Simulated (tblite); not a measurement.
Run report: C6H5BO5, geometry relaxation

System: C6H5BO5, SMILES O=C1C=C(O)C(=O)C(B(O)O)=C1.
Method: GFN2-xTB geometry optimisation, gas phase (tblite 0.8.0).

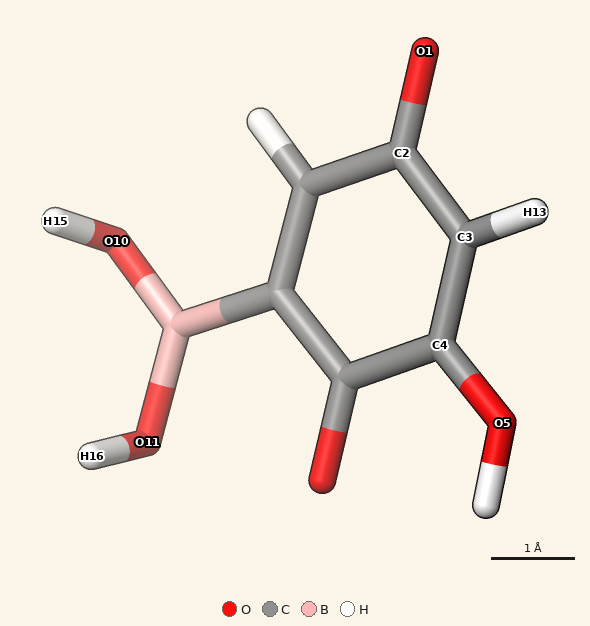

*The structure as given in the input (stick view, seen at a tilt; atoms are numbered from 1 in the order of the input).*

### The input
```
{"job": {"xc": "GFN2-xTB", "basis": "xTB", "kind": "relax"}, "charge": 0, "multiplicity": 1}
O     -1.715400    -2.825700     0.258700
C     -1.304100    -1.640500     0.117100
C     -2.223600    -0.514000     0.220100
C     -1.790600     0.750100     0.068000
O     -2.697600     1.796200     0.173700
C     -0.355000     0.996100    -0.174100
O      0.057800     2.185300    -0.308200
C      0.605800    -0.142600    -0.257800
B      2.149000     0.083900    -0.522400
O      3.052200    -1.052300    -0.621500
O      2.673700     1.437100    -0.684100
C      0.129500    -1.402800    -0.116900
H     -3.289700    -0.694700     0.407800
H     -2.399500     2.761500     0.063500
H      3.371500    -1.193000     0.302000
H      2.930000     1.717900     0.245500
H      0.799200    -2.250400    -0.176000
```

The first line tells a small driver script what to run in tblite; the rest is the geometry in Å.

Hardware: 1 CPU thread, shared host.

Launch command:
```bash
OMP_NUM_THREADS=1 python <driver script> task.json out
```

### What the program printed
```
step      E/eV     max force
  0   -1004.56955    3.508
  1   -1004.98980    3.369
  2   -1005.20407    0.902
  3   -1005.26692    0.873
  4   -1005.34052    0.892
  5   -1005.43247    1.099
  6   -1005.49549    1.047
  7   -1005.56156    0.876
  8   -1005.63339    0.788
  9   -1005.71146    0.972
 10   -1005.79250    1.038
 11   -1005.85340    1.469
 12   -1005.88197    1.430
 13   -1005.94113    0.768
 14   -1005.98231    0.794
 15   -1006.01125    0.607
 16   -1006.04150    0.540
 17   -1006.07145    0.388
 18   -1006.09537    0.981
 19   -1006.09393    1.011
 20   -1006.13111    0.325
 21   -1006.14728    0.353
 22   -1006.18091    0.474
 23   -1006.19747    0.519
 24   -1006.23882    0.701
 25   -1006.27681    0.796
 26   -1006.32817    0.766
 27   -1006.40293    0.931
 28   -1006.45776    1.446
 29   -1006.54435    0.769
 30   -1006.57344    0.872
 31   -1006.59763    0.525
 32   -1006.62151    0.764
 33   -1006.64063    0.504
 34   -1006.65244    0.436
 35   -1006.66211    0.290
 36   -1006.67035    0.316
 37   -1006.67915    0.327
 38   -1006.68556    0.223
 39   -1006.69162    0.160
 40   -1006.69879    0.197
 41   -1006.70683    0.197
 42   -1006.71549    0.229
 43   -1006.72292    0.210
 44   -1006.72792    0.150
 45   -1006.73060    0.102
 46   -1006.73258    0.122
 47   -1006.73538    0.158
 48   -1006.73899    0.182
 49   -1006.74244    0.165
 50   -1006.74488    0.139
 51   -1006.74678    0.101
 52   -1006.74871    0.083
 53   -1006.75030    0.084
 54   -1006.75120    0.059
 55   -1006.75172    0.053
 56   -1006.75220    0.057
 57   -1006.75272    0.045
 58   -1006.75306    0.040
 59   -1006.75322    0.028
 60   -1006.75322    0.028
 61   -1006.75329    0.024
 62   -1006.75345    0.019
 63   -1006.75348    0.017
 64   -1006.75355    0.015
 65   -1006.75359    0.016
 66   -1006.75361    0.015
 67   -1006.75363    0.015
 68   -1006.75365    0.012
 69   -1006.75367    0.013
 70   -1006.75369    0.013
 71   -1006.75371    0.011
 72   -1006.75373    0.009
 73   -1006.75374    0.010
 74   -1006.75375    0.010
 75   -1006.75377    0.012
 76   -1006.75379    0.013
 77   -1006.75381    0.011
 78   -1006.75382    0.008
 79   -1006.75383    0.006
 80   -1006.75384    0.010
 81   -1006.75385    0.012
 82   -1006.75386    0.010
 83   -1006.75387    0.010
 84   -1006.75388    0.010
 85   -1006.75390    0.010
 86   -1006.75391    0.011
 87   -1006.75392    0.008
 88   -1006.75392    0.006
 89   -1006.75393    0.004
```

### Trajectory as extended XYZ (Å, eV, eV/Å), 6 of the 12 frames kept, from step=0 to step=89
```
17
Properties=species:S:1:pos:R:3:forces:R:3 step=0 energy=-1004.56955
O    -1.7154   -2.8257    0.2587    0.7510   2.3520  -0.3100
C    -1.3041   -1.6405    0.1171   -1.1250  -2.7400   0.5120
C    -2.2236   -0.5140    0.2201   -0.3340  -0.2810  -0.0200
C    -1.7906    0.7501    0.0680   -0.8000   1.5450   0.1150
O    -2.6976    1.7962    0.1737    1.1030  -0.0080  -0.2050
C    -0.3550    0.9961   -0.1741    1.5600   3.1030  -0.4960
O     0.0578    2.1853   -0.3082   -1.2330  -2.6420   0.4450
C     0.6058   -0.1426   -0.2578   -0.5040  -0.2920  -0.0480
B     2.1490    0.0839   -0.5224    1.9240   0.9320  -0.6990
O     3.0522   -1.0523   -0.6215   -1.2050   1.6510   1.7690
O     2.6737    1.4371   -0.6841   -0.2350  -2.0960   2.3370
C     0.1295   -1.4028   -0.1169   -0.2020   0.7990  -0.0340
H    -3.2897   -0.6947    0.4078    0.6110  -0.1100  -0.0930
H    -2.3995    2.7615    0.0635    0.3400  -1.9920   0.0430
H     3.3715   -1.1930    0.3020   -0.0960  -0.1000  -1.3760
H     2.9300    1.7179    0.2455   -0.3650  -0.1020  -1.9250
H     0.7992   -2.2504   -0.1760   -0.1930  -0.0210  -0.0140
17
Properties=species:S:1:pos:R:3:forces:R:3 step=16 energy=-1006.04150
O    -1.6916   -2.8307    0.2718   -0.2500  -0.2020   0.0620
C    -1.3635   -1.6701    0.1091   -0.1200  -0.0860  -0.0510
C    -2.2831   -0.5498    0.2165    0.0220   0.1030  -0.0380
C    -1.8337    0.7092    0.0527   -0.0990   0.0190   0.0290
O    -2.5922    1.7988    0.1473   -0.3070   0.0100   0.0210
C    -0.3975    1.0245   -0.2105   -0.1170   0.0500  -0.0490
O    -0.0974    2.2063   -0.2447    0.1900   0.1180  -0.0470
C     0.5174   -0.1010   -0.3519    0.2740   0.1600   0.1780
B     2.0979    0.0964   -0.3681    0.4320  -0.1900   0.2620
O     2.7455   -1.0859   -0.2179    0.1700   0.0290   0.0820
O     2.7223    1.2734   -0.4831    0.1640  -0.0650  -0.2720
C     0.0411   -1.3431   -0.1871    0.0210  -0.0260   0.0230
H    -3.3226   -0.7413    0.4345    0.0190  -0.0520  -0.0100
H    -2.0067    2.5740    0.0066    0.0670  -0.0280   0.0070
H     3.6933   -1.1426   -0.0593   -0.1980   0.3010  -0.2190
H     3.0257    1.9612    0.0894   -0.1630  -0.0310   0.0810
H     0.7382   -2.1672   -0.2099   -0.1070  -0.1130  -0.0600
17
Properties=species:S:1:pos:R:3:forces:R:3 step=32 energy=-1006.62151
O    -1.7464   -2.8193    0.2052   -0.1450  -0.0210   0.0400
C    -1.3834   -1.6611    0.1181    0.0310   0.0650  -0.0920
C    -2.2812   -0.5192    0.2081   -0.0140  -0.1100  -0.0130
C    -1.8095    0.7358    0.0929    0.0190   0.0140  -0.0880
O    -2.6111    1.8046    0.1255    0.2260   0.0820  -0.0040
C    -0.3525    1.0362   -0.1131    0.1030  -0.1180   0.0290
O    -0.0206    2.2069   -0.2381    0.0440  -0.0360   0.0430
C     0.5762   -0.1085   -0.1772   -0.0240   0.0810   0.0100
B     2.1819    0.0293   -0.2774    0.0220   0.1550   0.0880
O     2.8326   -1.1491   -0.2937    0.5010  -0.0240   0.1110
O     2.9482    1.1483   -0.2637   -0.6680   0.3580   0.0970
C     0.0468   -1.3457   -0.1014    0.1020   0.1570  -0.0850
H    -3.3410   -0.6924    0.3390    0.0970  -0.0360   0.0220
H    -2.0406    2.5887   -0.0031   -0.0230   0.0520   0.0160
H     3.7933   -1.0484   -0.2161   -0.4210  -0.0970  -0.1720
H     2.5075    2.0082   -0.1972    0.0860  -0.4470  -0.1060
H     0.6929   -2.2022   -0.2123    0.0660  -0.0730   0.1040
17
Properties=species:S:1:pos:R:3:forces:R:3 step=56 energy=-1006.75220
O    -1.8534   -2.8070    0.1558    0.0180   0.0060   0.0020
C    -1.4156   -1.6722    0.0970   -0.0340   0.0140   0.0010
C    -2.2711   -0.4948    0.1563   -0.0040   0.0350   0.0080
C    -1.7525    0.7452    0.0732    0.0210   0.0210  -0.0150
O    -2.4820    1.8625    0.1059    0.0060  -0.0060   0.0100
C    -0.2845    0.9755   -0.0719    0.0180  -0.0200  -0.0270
O     0.1036    2.1371   -0.1519    0.0050  -0.0300   0.0220
C     0.5965   -0.1969   -0.1157   -0.0070  -0.0330   0.0140
B     2.1791    0.0148   -0.2413   -0.0060   0.0210   0.0250
O     2.9463   -1.0907   -0.2708   -0.0140   0.0020  -0.0250
O     2.7311    1.2414   -0.2995   -0.0180   0.0450   0.0020
C     0.0396   -1.4182   -0.0404   -0.0160  -0.0270   0.0000
H    -3.3351   -0.6423    0.2650    0.0130  -0.0140  -0.0140
H    -1.8596    2.6141    0.0207   -0.0170   0.0010   0.0050
H     3.8875   -0.9260   -0.3475   -0.0290   0.0240   0.0100
H     2.0950    1.9657   -0.2618    0.0480  -0.0200  -0.0240
H     0.6682   -2.2960   -0.0775    0.0160  -0.0190   0.0060
17
Properties=species:S:1:pos:R:3:forces:R:3 step=72 energy=-1006.75373
O    -1.8606   -2.8065    0.1576    0.0020   0.0010   0.0000
C    -1.4195   -1.6732    0.0971    0.0000  -0.0010   0.0030
C    -2.2716   -0.4931    0.1509   -0.0020  -0.0020  -0.0070
C    -1.7505    0.7457    0.0693    0.0010   0.0050   0.0030
O    -2.4799    1.8629    0.1071   -0.0020   0.0000  -0.0020
C    -0.2822    0.9695   -0.0707    0.0030   0.0010   0.0080
O     0.1127    2.1293   -0.1402   -0.0080  -0.0020   0.0020
C     0.5953   -0.2050   -0.1125    0.0030   0.0010   0.0020
B     2.1759    0.0174   -0.2395   -0.0010  -0.0050   0.0000
O     2.9463   -1.0855   -0.2756    0.0020  -0.0040  -0.0010
O     2.7313    1.2423   -0.3031    0.0060   0.0020  -0.0060
C     0.0379   -1.4262   -0.0352   -0.0030   0.0010  -0.0040
H    -3.3357   -0.6414    0.2540    0.0000  -0.0030  -0.0030
H    -1.8606    2.6167    0.0274    0.0020   0.0000   0.0020
H     3.8850   -0.9078   -0.3492    0.0020  -0.0010   0.0000
H     2.1044    1.9732   -0.2742   -0.0040  -0.0020   0.0000
H     0.6649   -2.3062   -0.0676   -0.0020   0.0060   0.0050
17
Properties=species:S:1:pos:R:3:forces:R:3 step=89 energy=-1006.75393
O    -1.8587   -2.8065    0.1617    0.0010   0.0010  -0.0010
C    -1.4189   -1.6728    0.0981    0.0000  -0.0010   0.0000
C    -2.2727   -0.4935    0.1419    0.0000   0.0000  -0.0010
C    -1.7512    0.7456    0.0696    0.0000   0.0030  -0.0030
O    -2.4809    1.8627    0.1053   -0.0010   0.0000   0.0000
C    -0.2820    0.9706   -0.0613    0.0020   0.0000   0.0010
O     0.1121    2.1309   -0.1248    0.0000  -0.0010   0.0010
C     0.5960   -0.2034   -0.1057    0.0010  -0.0010   0.0030
B     2.1763    0.0169   -0.2404   -0.0020  -0.0010   0.0010
O     2.9457   -1.0868   -0.2742    0.0010   0.0000  -0.0010
O     2.7315    1.2413   -0.3164    0.0010   0.0010  -0.0010
C     0.0386   -1.4246   -0.0290   -0.0010  -0.0010  -0.0020
H    -3.3376   -0.6430    0.2341    0.0000   0.0000   0.0020
H    -1.8605    2.6166    0.0348    0.0000  -0.0010  -0.0010
H     3.8841   -0.9102   -0.3548    0.0010   0.0000   0.0000
H     2.1046    1.9720   -0.2841   -0.0010   0.0010   0.0000
H     0.6665   -2.3038   -0.0594   -0.0010   0.0000   0.0000
```

### Summary

| quantity | value |
| --- | --- |
| outcome | converged |
| total energy | −1006.7539 eV |
| wall time | 0.96 s |
| peak memory | 0.2 GiB |
